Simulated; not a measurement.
# NaCuH3: one candidate of a structure search, part 2 of 3

Aim: relax a trial structure of NaCuH3 and see where it ends.

DFT PBE, scalar-relativistic, plane waves, PAW. The steps go on from the part before.

## 4. Another rough relaxation

The end of the coarse run is made exact in the group found at a tolerance of 0.06 Å and reduced to its primitive cell.

File input.yaml:

```yaml
crystal:
  lattice:
    - [2.8848771608, 0.0, 0.0]
    - [0.0, 2.8848771608, 0.0]
    - [0.0, 0.0, 5.2607987702]
  atoms:
    - { symbol: Na, position: [0.5, 0.5, 0.0] }
    - { symbol: Cu, position: [0.0, 0.0, 0.5] }
    - { symbol: H, position: [0.0, 0.0, 0.2015359336] }
    - { symbol: H, position: [0.0, 0.0, 0.7984640664] }
    - { symbol: H, position: [0.5, 0.5, 0.5] }
basis:
  ecutwfc: 420
kpoints:
  mp_grid: { grid: [6, 6, 4] }
hamiltonian:
  xc: pbe
scf:
  occupations: { method: gaussian, width: 0.1 }
  lower_state_search: "off"
output:
  forces: true
  stress: true
  eigenvalues: true
relax:
  adjacent_minimum: "off"
  f_tol: 0.04
  max_steps: 70
  cell: { stress_tol: 0.4 }
```

Started as:

```sh
> dft run input.yaml --threads 1 --pin off --max-ram 2048MiB --backend cpu --events-out ev --progress --plain --runs-dir out
```

Log, shortened:

```text
Warning: RAYON_NUM_THREADS=1 ignored (pool sized by the plan → 1); use --threads N
[...]
Pseudopotentials: kind: paw
Pseudopotential: Na, paw, valence charge 9, recommended cutoff 420 eV (normal), Na.paw
Pseudopotential: Cu, paw, valence charge 19, recommended cutoff 420 eV (normal), Cu.paw
Pseudopotential: H, paw, valence charge 1, recommended cutoff 420 eV (normal), H.paw
Functional definition: PBE
[...]
Crystal: 5 atoms, lattice volume = 43.783 Å³
[...]
  cell:  # Å, volume = 43.7831 Å³
    - [2.8848771608, 0.0, 0.0]
    - [0.0, 2.8848771608, 0.0]
    - [0.0, 0.0, 5.2607987702]
  atoms:
    - { symbol: Na, position: [0.5000000000000001, 0.5000000000000001, 0.0] }
    - { symbol: Cu, position: [0.0, 0.0, 0.49999999999999994] }
    - { symbol: H, position: [0.0, 0.0, 0.20153593359999997] }
    - { symbol: H, position: [0.0, 0.0, 0.7984640664] }
    - { symbol: H, position: [0.5000000000000001, 0.5000000000000001, 0.49999999999999994] }
```

Run time: 2.2 s. Hardware: 1 thread of Intel Xeon 6975P-C (Granite Rapids), shared host; peak memory 0.47 GiB.

Step by step:

| step | energy from step 1 (eV/cell) | largest force component (eV/Å) | pressure (GPa) | volume (Å³) |
| --- | --- | --- | --- | --- |
| 1 | 0.0000 | 0.0049 | 0.05 | 43.78 |
| 2 | 0.0000 | 0.0048 | 0.05 | 43.78 |

Step 1 is the start. Step 2 repeats the geometry before it on a plane-wave basis chosen anew for that cell, so its energy need not be comparable with the rows above.

|  | before | after | change |
| --- | --- | --- | --- |
| a (Å) | 2.885 | 2.885 | 0.0 % |
| b (Å) | 2.885 | 2.885 | 0.0 % |
| c (Å) | 5.261 | 5.261 | 0.0 % |
| volume (Å³/atom) | 8.76 | 8.76 | 0.0 % |
| shortest distance (Å) | 1.570 | 1.570 | 0.0 % |
| space group (0.01 Å) | P4/mmm | P4/mmm | same |

The run keeps the 16 symmetry operations of the start, so it could not have lowered the symmetry.

## 5. Full relaxation

The end of the coarse run is made exact in the group found at a tolerance of 0.06 Å and reduced to its primitive cell.

input.yaml: that of step 4 with these lines changed.

```diff
@@ -14,3 +14,3 @@
 kpoints:
-  mp_grid: { grid: [6, 6, 4] }
+  mp_grid: { grid: [14, 14, 8] }
 hamiltonian:
@@ -19,3 +19,2 @@
   occupations: { method: gaussian, width: 0.1 }
-  lower_state_search: "off"
 output:
@@ -26,4 +25,4 @@
   adjacent_minimum: "off"
-  f_tol: 0.04
-  max_steps: 70
-  cell: { stress_tol: 0.4 }
+  f_tol: 0.01
+  max_steps: 80
+  cell: { stress_tol: 0.05 }
```

Started as:

```sh
> dft run input.yaml --threads 1 --pin off --max-ram 2048MiB --backend cpu --events-out ev --progress --plain --runs-dir out
```

Log:

```text
Warning: RAYON_NUM_THREADS=1 ignored (pool sized by the plan → 1); use --threads N
[... 10 set-up lines as earlier in the session ...]
Crystal: 5 atoms, lattice volume = 43.783 Å³
Basis set: ecut = 420 eV, 837 PW (Γ), exchange–correlation on 40×40×72 points (8 copies of the dense FFT grid, shifted against one another)
Bands: 21, of which v1, the nominal top of the filled ones, is band 16 counted from 1 (15 counted from 0)
[... 1 set-up line as earlier in the session ...]
Space group: P4/mmm (ITA 123), of the structure as read, at distance tolerance 3.5e-5 Å
k-points: 180 of 1568
[... 10 set-up lines as earlier in the session ...]
SCF iter   1: F=—  HF=-8158.539311 eV  |F-HF|=—  |Δ(HF+E_count)|=         —  Δρ=9.10e-3  dr2=2.12e-2  ethr=1.77e-3  ⟨swp⟩=5.7  Hψ=16005  notcnv=0
preconditioner: auto → Kerker (q_TF=auto, 2.576 Å⁻¹)  [metal: Δε(μ)=0.005 eV  Ē_g=16.283 eV  σ=0.100 eV  W_gap=0.03  n_scr=16 (ndim 8)  ℏωp=25.7 eV  f_vac=0.000  D(μ)=1.12/eV (n_scr^D=2)]
SCF iter   2: F=—  HF=-8158.536391 eV  |F-HF|=—  |Δ(HF+E_count)|=   2.92e-3  Δρ=2.43e-3  dr2=1.99e-3  ethr=6.83e-5  ⟨swp⟩=2.0  Hψ=6293  notcnv=0
SCF iter   3: F=—  HF=-8158.536012 eV  |F-HF|=—  |Δ(HF+E_count)|=   3.79e-4  Δρ=1.68e-3  dr2=9.83e-4  ethr=6.42e-6  ⟨swp⟩=1.9  Hψ=4761  notcnv=0
SCF iter   4: F=—  HF=-8158.535851 eV  |F-HF|=—  |Δ(HF+E_count)|=   1.60e-4  Δρ=3.78e-4  dr2=7.19e-5  ethr=3.17e-6  ⟨swp⟩=2.0  Hψ=4267  notcnv=0
SCF iter   5: F=—  HF=-8158.535863 eV  |F-HF|=—  |Δ(HF+E_count)|=   1.19e-5  Δρ=1.42e-4  dr2=1.47e-5  ethr=2.32e-7  ⟨swp⟩=2.1  Hψ=4922  notcnv=0
SCF iter   6: F=—  HF=-8158.535863 eV  |F-HF|=—  |Δ(HF+E_count)|=   1.97e-8  Δρ=4.05e-5  dr2=2.73e-6  ethr=4.73e-8  ⟨swp⟩=1.5  Hψ=3882  notcnv=0
SCF iter   7: F=—  HF=-8158.535863 eV  |F-HF|=—  |Δ(HF+E_count)|=   1.92e-7  Δρ=2.04e-5  dr2=4.45e-7  ethr=8.79e-9  ⟨swp⟩=2.5  Hψ=5862  notcnv=0
SCF iter   8: F=-8158.535863 eV  HF=-8158.535863 eV  |F-HF|=5.69e-8  |Δ(HF+E_count)|=   1.02e-7  Δρ=9.23e-6  dr2=5.62e-8  ethr=3.23e-10  ⟨swp⟩=7.0  Hψ=14753  notcnv=0
SCF 1 converged in 8 iterations: F = -8158.535863 eV  dr2 = 5.62e-8
relax step   1: F+E_penalty+E_count = -8158.53586303 eV  Δ(F+E_penalty+E_count) = +0.000e0 eV  max|allowed force component| = 1.616e-2 eV/Å  Δτ_max = 0.0000 Å  P = +0.189 GPa  Ω = 43.783 Å³  (8 SCF iters, dr2 threshold 1.00e-7 eV, accepted)
Crystal: 5 atoms, lattice volume = 44.237 Å³
Basis set: ecut = 420 eV, 845 PW (Γ), exchange–correlation on 40×40×72 points (8 copies of the dense FFT grid, shifted against one another)
[... 2 set-up lines as earlier in the session ...]
iter 1 solved again at ethr=2.44e-5 eV; its pass at ethr=3.10e-3 eV (dr2=7.57e-3 eV) is discarded
SCF iter   1: F=—  HF=-8158.537645 eV  |F-HF|=—  |Δ(HF+E_count)|=         —  Δρ=4.10e-3  dr2=7.60e-3  ethr=2.44e-5  ⟨swp⟩=1.0  Hψ=19566  notcnv=0
preconditioner: auto → Kerker (q_TF=auto, 2.571 Å⁻¹)  [metal: Δε(μ)=0.039 eV  Ē_g=16.325 eV  σ=0.100 eV  W_gap=0.21  n_scr=16 (ndim 8)  ℏωp=25.6 eV  f_vac=0.000  D(μ)=1.09/eV (n_scr^D=2)]
SCF iter   2: F=—  HF=-8158.536660 eV  |F-HF|=—  |Δ(HF+E_count)|=   9.85e-4  Δρ=1.57e-3  dr2=1.76e-3  ethr=2.44e-5  ⟨swp⟩=1.0  Hψ=3789  notcnv=0
SCF iter   3: F=—  HF=-8158.536297 eV  |F-HF|=—  |Δ(HF+E_count)|=   3.63e-4  Δρ=9.19e-4  dr2=6.37e-4  ethr=5.69e-6  ⟨swp⟩=2.1  Hψ=4831  notcnv=0
SCF iter   4: F=—  HF=-8158.536182 eV  |F-HF|=—  |Δ(HF+E_count)|=   1.15e-4  Δρ=2.27e-4  dr2=5.54e-5  ethr=2.06e-6  ⟨swp⟩=1.5  Hψ=3954  notcnv=0
SCF iter   5: F=—  HF=-8158.536175 eV  |F-HF|=—  |Δ(HF+E_count)|=   7.32e-6  Δρ=6.75e-5  dr2=6.28e-6  ethr=1.79e-7  ⟨swp⟩=1.4  Hψ=3929  notcnv=0
SCF iter   6: F=—  HF=-8158.536175 eV  |F-HF|=—  |Δ(HF+E_count)|=   3.54e-7  Δρ=4.16e-5  dr2=2.07e-6  ethr=2.03e-8  ⟨swp⟩=2.5  Hψ=5283  notcnv=0
SCF iter   7: F=-8158.536174 eV  HF=-8158.536174 eV  |F-HF|=8.40e-8  |Δ(HF+E_count)|=   5.84e-7  Δρ=1.73e-5  dr2=8.87e-8  ethr=1.61e-9  ⟨swp⟩=2.9  Hψ=13875  notcnv=0
SCF 2 converged in 7 iterations: F = -8158.536174 eV  dr2 = 8.87e-8
relax step   2: F+E_penalty+E_count = -8158.53617394 eV  Δ(F+E_penalty+E_count) = -3.109e-4 eV  max|allowed force component| = 4.332e-2 eV/Å  Δτ_max = 0.0203 Å  P = -0.185 GPa  Ω = 44.237 Å³  energy of the carried Pulay correction = -4.397e-4 eV  (7 SCF iters, dr2 threshold 5.00e-7 eV, accepted)
Crystal: 5 atoms, lattice volume = 44.008 Å³
iter 1 solved again at ethr=6.00e-6 eV; its pass at ethr=3.10e-3 eV (dr2=1.86e-3 eV) is discarded
SCF iter   1: F=—  HF=-8158.537169 eV  |F-HF|=—  |Δ(HF+E_count)|=         —  Δρ=1.99e-3  dr2=1.87e-3  ethr=6.00e-6  ⟨swp⟩=1.1  Hψ=16134  notcnv=0
preconditioner: auto → Kerker (q_TF=auto, 2.574 Å⁻¹)  [metal: Δε(μ)=0.020 eV  Ē_g=16.299 eV  σ=0.100 eV  W_gap=0.11  n_scr=16 (ndim 8)  ℏωp=25.7 eV  f_vac=0.000  D(μ)=1.07/eV (n_scr^D=2)]
SCF iter   2: F=—  HF=-8158.536936 eV  |F-HF|=—  |Δ(HF+E_count)|=   2.33e-4  Δρ=7.01e-4  dr2=4.33e-4  ethr=6.00e-6  ⟨swp⟩=1.1  Hψ=3791  notcnv=0
SCF iter   3: F=—  HF=-8158.536845 eV  |F-HF|=—  |Δ(HF+E_count)|=   9.06e-5  Δρ=4.33e-4  dr2=1.65e-4  ethr=1.40e-6  ⟨swp⟩=1.4  Hψ=4131  notcnv=0
SCF iter   4: F=—  HF=-8158.536820 eV  |F-HF|=—  |Δ(HF+E_count)|=   2.57e-5  Δρ=1.20e-4  dr2=1.68e-5  ethr=5.33e-7  ⟨swp⟩=1.5  Hψ=3966  notcnv=0
SCF iter   5: F=—  HF=-8158.536815 eV  |F-HF|=—  |Δ(HF+E_count)|=   4.28e-6  Δρ=3.87e-5  dr2=2.01e-6  ethr=5.43e-8  ⟨swp⟩=1.4  Hψ=3895  notcnv=0
SCF iter   6: F=—  HF=-8158.536815 eV  |F-HF|=—  |Δ(HF+E_count)|=   2.48e-7  Δρ=2.12e-5  dr2=3.67e-7  ethr=6.49e-9  ⟨swp⟩=2.5  Hψ=5493  notcnv=0
SCF iter   7: F=-8158.536815 eV  HF=-8158.536815 eV  |F-HF|=1.82e-8  |Δ(HF+E_count)|=   1.05e-7  Δρ=9.63e-6  dr2=2.60e-8  ethr=6.08e-10  ⟨swp⟩=5.0  Hψ=15479  notcnv=0
SCF 3 converged in 7 iterations: F = -8158.536815 eV  dr2 = 2.60e-8
relax step   3: F+E_penalty+E_count = -8158.53681491 eV  Δ(F+E_penalty+E_count) = -6.410e-4 eV  max|allowed force component| = 1.556e-2 eV/Å  Δτ_max = 0.0069 Å  P = -0.009 GPa  Ω = 44.008 Å³  energy of the carried Pulay correction = -2.180e-4 eV  (7 SCF iters, dr2 threshold 1.89e-7 eV, accepted)
Crystal: 5 atoms, lattice volume = 43.960 Å³
iter 1 solved again at ethr=2.84e-7 eV; its pass at ethr=3.10e-3 eV (dr2=8.80e-5 eV) is discarded
SCF iter   1: F=—  HF=-8158.536923 eV  |F-HF|=—  |Δ(HF+E_count)|=         —  Δρ=4.05e-4  dr2=8.91e-5  ethr=2.84e-7  ⟨swp⟩=2.9  Hψ=18930  notcnv=0
preconditioner: auto → Kerker (q_TF=auto, 2.574 Å⁻¹)  [metal: Δε(μ)=0.020 eV  Ē_g=16.315 eV  σ=0.100 eV  W_gap=0.11  n_scr=16 (ndim 8)  ℏωp=25.7 eV  f_vac=0.000  D(μ)=1.07/eV (n_scr^D=2)]
SCF iter   2: F=—  HF=-8158.536920 eV  |F-HF|=—  |Δ(HF+E_count)|=   2.33e-6  Δρ=1.39e-4  dr2=2.31e-5  ethr=2.84e-7  ⟨swp⟩=1.1  Hψ=3818  notcnv=0
SCF iter   3: F=—  HF=-8158.536913 eV  |F-HF|=—  |Δ(HF+E_count)|=   6.78e-6  Δρ=1.12e-4  dr2=1.20e-5  ethr=7.45e-8  ⟨swp⟩=2.2  Hψ=4617  notcnv=0
SCF iter   4: F=—  HF=-8158.536911 eV  |F-HF|=—  |Δ(HF+E_count)|=   2.35e-6  Δρ=3.83e-5  dr2=1.46e-6  ethr=3.87e-8  ⟨swp⟩=1.6  Hψ=4015  notcnv=0
SCF iter   5: F=—  HF=-8158.536911 eV  |F-HF|=—  |Δ(HF+E_count)|=   4.50e-7  Δρ=1.57e-5  dr2=1.29e-7  ethr=4.71e-9  ⟨swp⟩=1.9  Hψ=4399  notcnv=0
SCF iter   6: F=-8158.536911 eV  HF=-8158.536911 eV  |F-HF|=2.18e-8  |Δ(HF+E_count)|=   5.16e-9  Δρ=5.73e-6  dr2=2.62e-8  ethr=2.13e-10  ⟨swp⟩=4.4  Hψ=13264  notcnv=0
SCF 4 converged in 6 iterations: F = -8158.536911 eV  dr2 = 2.62e-8
relax step   4: F+E_penalty+E_count = -8158.53691067 eV  Δ(F+E_penalty+E_count) = -9.576e-5 eV  max|allowed force component| = 5.306e-3 eV/Å  Δτ_max = 0.0008 Å  P = +0.010 GPa  Ω = 43.960 Å³  energy of the carried Pulay correction = -1.719e-4 eV  (6 SCF iters, dr2 threshold 6.61e-8 eV, accepted)
Crystal: 5 atoms, lattice volume = 43.953 Å³
iter 1 solved again at ethr=1.92e-8 eV; its pass at ethr=3.10e-3 eV (dr2=5.96e-6 eV) is discarded
SCF iter   1: F=—  HF=-8158.536925 eV  |F-HF|=—  |Δ(HF+E_count)|=         —  Δρ=1.04e-4  dr2=5.25e-6  ethr=1.92e-8  ⟨swp⟩=2.7  Hψ=19061  notcnv=0
preconditioner: auto → Kerker (q_TF=auto, 2.574 Å⁻¹)  [metal: Δε(μ)=0.020 eV  Ē_g=16.319 eV  σ=0.100 eV  W_gap=0.11  n_scr=16 (ndim 8)  ℏωp=25.7 eV  f_vac=0.000  D(μ)=1.06/eV (n_scr^D=2)]
SCF iter   2: F=—  HF=-8158.536929 eV  |F-HF|=—  |Δ(HF+E_count)|=   3.88e-6  Δρ=5.54e-5  dr2=2.47e-6  ethr=1.69e-8  ⟨swp⟩=2.0  Hψ=4465  notcnv=0
SCF iter   3: F=—  HF=-8158.536929 eV  |F-HF|=—  |Δ(HF+E_count)|=   5.08e-7  Δρ=3.25e-5  dr2=8.49e-7  ethr=7.97e-9  ⟨swp⟩=2.1  Hψ=5120  notcnv=0
SCF iter   4: F=—  HF=-8158.536928 eV  |F-HF|=—  |Δ(HF+E_count)|=   1.66e-7  Δρ=1.34e-5  dr2=1.72e-7  ethr=2.74e-9  ⟨swp⟩=2.2  Hψ=4649  notcnv=0
iter 5 did not close the SCF: its close was put off for the readings that it lacked (scf_convergence_deferred on its scf_iter line)
SCF iter   5: F=-8158.536928 eV  HF=-8158.536928 eV  |F-HF|=5.06e-9  |Δ(HF+E_count)|=   4.81e-8  Δρ=4.45e-6  dr2=1.26e-8  ethr=5.56e-10  ⟨swp⟩=2.0  Hψ=4446  notcnv=0
SCF iter   6: F=-8158.536928 eV  HF=-8158.536928 eV  |F-HF|=7.11e-10  |Δ(HF+E_count)|=   1.72e-9  Δρ=1.36e-6  dr2=1.10e-9  ethr=4.07e-11  ⟨swp⟩=2.4  Hψ=12679  notcnv=0
SCF 5 converged in 6 iterations: F = -8158.536928 eV  dr2 = 1.10e-9
relax step   5: F+E_penalty+E_count = -8158.53692833 eV  Δ(F+E_penalty+E_count) = -1.766e-5 eV  max|allowed force component| = 2.432e-4 eV/Å  Δτ_max = 0.0001 Å  P = -0.002 GPa  Ω = 43.953 Å³  energy of the carried Pulay correction = -1.650e-4 eV  (6 SCF iters, dr2 threshold 1.93e-8 eV, accepted)
[... 1 set-up line as earlier in the session ...]
iter 1 solved again at ethr=3.50e-8 eV; its pass at ethr=3.10e-3 eV (dr2=1.08e-5 eV) is discarded
SCF iter   1: F=—  HF=-8158.536693 eV  |F-HF|=—  |Δ(HF+E_count)|=         —  Δρ=2.54e-4  dr2=6.12e-7  ethr=3.50e-8  ⟨swp⟩=3.0  Hψ=26390  notcnv=0
preconditioner: auto → Kerker (q_TF=auto, 2.574 Å⁻¹)  [metal: Δε(μ)=0.019 eV  Ē_g=16.319 eV  σ=0.100 eV  W_gap=0.11  n_scr=16 (ndim 8)  ℏωp=25.7 eV  f_vac=0.000  D(μ)=1.06/eV (n_scr^D=2)]
SCF iter   2: F=—  HF=-8158.536957 eV  |F-HF|=—  |Δ(HF+E_count)|=   2.64e-4  Δρ=1.29e-4  dr2=1.57e-7  ethr=1.98e-9  ⟨swp⟩=2.0  Hψ=5611  notcnv=0
SCF iter   3: F=—  HF=-8158.537046 eV  |F-HF|=—  |Δ(HF+E_count)|=   8.88e-5  Δρ=2.23e-6  dr2=8.25e-10  ethr=5.08e-10  ⟨swp⟩=2.0  Hψ=5649  notcnv=0
SCF iter   4: F=—  HF=-8158.537046 eV  |F-HF|=—  |Δ(HF+E_count)|=   1.19e-8  Δρ=8.62e-7  dr2=3.40e-10  ethr=2.66e-12  ⟨swp⟩=2.0  Hψ=5889  notcnv=0
SCF iter   5: F=—  HF=-8158.537046 eV  |F-HF|=—  |Δ(HF+E_count)|=  1.95e-10  Δρ=4.29e-7  dr2=1.28e-10  ethr=1.10e-12  ⟨swp⟩=2.0  Hψ=5094  notcnv=0
SCF iter   6: F=-8158.537046 eV  HF=-8158.537046 eV  |F-HF|=1.09e-11  |Δ(HF+E_count)|=    0.00e0  Δρ=2.00e-7  dr2=4.46e-11  ethr=1.00e-12  ⟨swp⟩=4.0  Hψ=11587  notcnv=0
SCF 6 converged in 6 iterations: F = -8158.537046 eV  dr2 = 4.46e-11
relax step   6: F+E_penalty+E_count = -8158.53704598 eV  Δ(F+E_penalty+E_count) = -1.177e-4 eV  max|allowed force component| = 2.015e-4 eV/Å  Δτ_max = 0.0000 Å  P = +0.001 GPa  Ω = 43.953 Å³  stress off target by 4.07e-3 GPa  SCF on the basis re-selected at this cell (its energy is not comparable with the rows above)  (6 SCF iters)
basis re-selected at this cell: Δ(F+E_penalty+E_count) = -1.177e-4 eV, ΔP = +0.002 GPa vs the last step (what re-selecting the basis moved, of the pressure what is left beyond the Pulay correction that the steps carried, after the strain that the cell walked since its last selection, with what the two solves' SCF thresholds leave and, on support functions, any second-order correction that the steps lacked; it is no measure of the basis error at this ecutwfc). This SCF's stress stands 4.07e-3 GPa from its target on what of the cell is left free (relax.cell.stress_tol is 5.00e-2 GPa) and its largest allowed force component is 2.02e-4 eV/Å (relax.f_tol is 1.00e-2 eV/Å): within both
SCF converged after 6 iterations
Free energy (F): -8158.537046 eV
Harris-Foulkes:  -8158.537046 eV  (|F-HF|=1.09e-11)
Internal energy: -8158.531737 eV  (E = F + TS)
E sigma→0 (E₀):  -8158.534391 eV
Entropy (-TS):   -0.005309 eV (-1.062 meV/atom)
Fermi energy:    6.383169 eV
--- Per-component energies (eV) ---
  E_band       = -747.594856
  E_kinetic    = 459.550898
  E_local      = -6779.381429  (includes V_loc(G=0)·N_el)
  E_nonlocal   = 505.678735
  E_hartree    = 2877.141712
  E_xc         = -155.565252
  E_vxc        = -200.621798  (∫ρ·V_xc dr)
  E_paw        = -1924.058332  (= ΣΔE_a)
  E_vpaw       = -487.101528  (= ΣTr[D̂ρ^β])
  E_aug_tail   = -0.003427  (compensation charges beyond the density's cutoff)
  E_ewald      = -3141.894642
  E_smearing   = -0.005309  (= −TS)
  E_closure    = -0.000000  (closes the sum)
  Σ components = -8158.537046   (vs F -8158.537046, Δ=0.00e0)
--- Forces (eV/Å), atoms counted from 1 ---
  atom   1  Na     0.00000000     0.00000000     0.00000000
  atom   2  Cu    -0.00000000    -0.00000000     0.00000000
  atom   3  H      0.00000000     0.00000000     0.00020154
  atom   4  H      0.00000000     0.00000000    -0.00020154
  atom   5  H      0.00000000     0.00000000     0.00000000
  max |Σ_I F_I| component: 9.66e-30 eV/Å
--- Stress (GPa, compression-positive) ---
        0.003070       0.000000       0.000000
        0.000000       0.003070       0.000000
        0.000000       0.000000      -0.004066
  P = ⅓ Tr σ = 0.0007 GPa (0.007 kbar)
--- Band table (eV; the first three rows and the last of 180) ---
  k-point 0: bands = ["-106.4788", "-63.9937", "-63.7511", "-63.7511", "-45.4880", "-17.3860", "-17.3244", "-17.3244", "-2.3921", "0.9800", "2.4225", "3.0707", "3.7252", "3.7252", "4.0195", "5.8143", "14.2047", "16.5952", "17.2225", "17.2225", "18.8043"]
  k-point 1: bands = ["-106.4788", "-63.9937", "-63.7511", "-63.7511", "-45.4880", "-17.3863", "-17.3244", "-17.3244", "-2.3308", "0.9189", "2.1868", "3.0708", "3.7251", "3.7251", "4.0195", "6.2298", "14.0276", "16.4169", "17.2579", "17.2579", "18.8454"]
  k-point 2: bands = ["-106.4788", "-63.9937", "-63.7511", "-63.7511", "-45.4880", "-17.3869", "-17.3244", "-17.3244", "-2.1630", "0.6923", "1.8110", "3.0712", "3.7248", "3.7248", "4.0195", "7.1744", "13.4276", "16.2507", "17.3502", "17.3502", "18.9570"]
  k-point 179: bands = ["-106.4774", "-63.9918", "-63.7627", "-63.7627", "-45.4506", "-17.5105", "-17.5105", "-17.3262", "1.2915", "1.8157", "3.2708", "3.2708", "3.6086", "4.3281", "6.9120", "7.7453", "9.1439", "9.1439", "12.6771", "12.6771", "15.0594"]
--- Relaxed structure (5 steps of the walk, 5 accepted, 1 SCFs on fresh bases) ---
  F+E_penalty+E_count = -8158.53704598 eV   max|allowed force component| = 2.015e-4 eV/Å   (the final SCF, on the basis selected at the relaxed cell)
  cell:  # Å, volume = 43.9530 Å³
    - [2.8758969013595594, 8.86723512087546e-35, 0.0]
    - [8.86723512087546e-35, 2.8758969013595594, 0.0]
    - [0.0, 0.0, 5.314246656748088]
  atoms:
    - { symbol: Na, position: [0.5, 0.5, 0.0] }
    - { symbol: Cu, position: [-4.596561979463559e-35, -2.1709880705784914e-35, 0.5] }
    - { symbol: H, position: [-1.83591920605182e-34, -4.987405027004642e-36, 0.2039559828969423] }
    - { symbol: H, position: [-2.1283180497918963e-34, -1.3364941575633354e-35, 0.7960440171030578] }
    - { symbol: H, position: [0.5, 0.5, 0.5] }
```

It took 28 s on 1 thread of Intel Xeon 6975P-C (Granite Rapids), shared host; peak memory 0.58 GiB.

Relaxation path:

| step | E - E(step 1) (eV/cell) | largest force component (eV/Å) | pressure (GPa) | volume (Å³) |
| --- | --- | --- | --- | --- |
| 1 | 0.0000 | 0.0162 | 0.19 | 43.78 |
| 2 | -0.0003 | 0.0433 | -0.19 | 44.24 |
| 3 | -0.0010 | 0.0156 | -0.01 | 44.01 |
| 4 | -0.0010 | 0.0053 | 0.01 | 43.96 |
| 5 | -0.0011 | 0.0002 | 0.00 | 43.95 |
| 6 | -0.0012 | 0.0002 | 0.00 | 43.95 |

Step 1 is the start. Step 6 repeats the geometry before it on a plane-wave basis chosen anew for that cell, so its energy need not be comparable with the rows above.

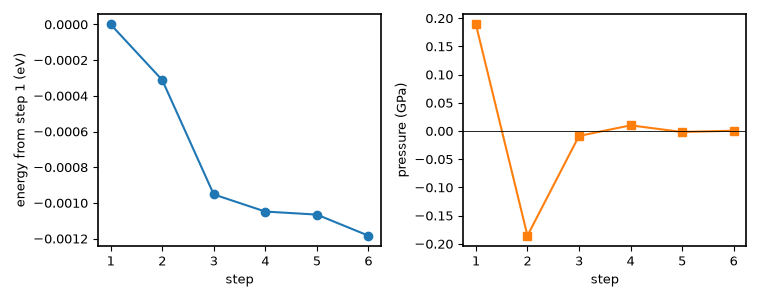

Energy and pressure along the relaxation.

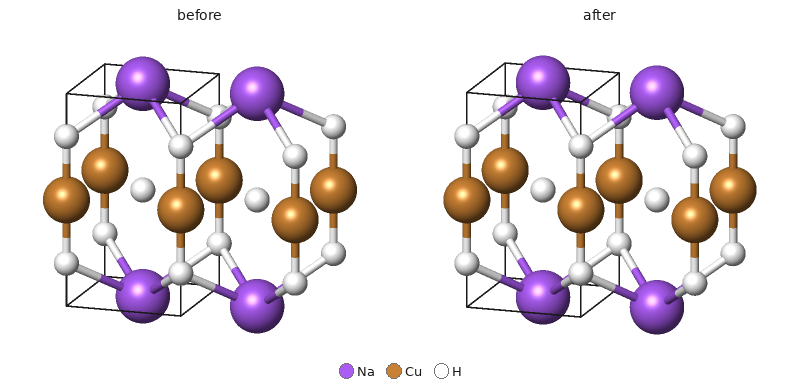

Before and after, at one scale. The change is too small to see at this scale.

|  | before | after | change |
| --- | --- | --- | --- |
| a (Å) | 2.885 | 2.876 | -0.3 % |
| b (Å) | 2.885 | 2.876 | -0.3 % |
| c (Å) | 5.261 | 5.314 | +1.0 % |
| volume (Å³/atom) | 8.76 | 8.79 | +0.4 % |
| shortest distance (Å) | 1.570 | 1.573 | +0.2 % |
| space group (0.01 Å) | P4/mmm | P4/mmm | same |

Forces and stress were held to the start's 16 operations: a distortion of lower symmetry was not tested.

[end of part 2 of 3]
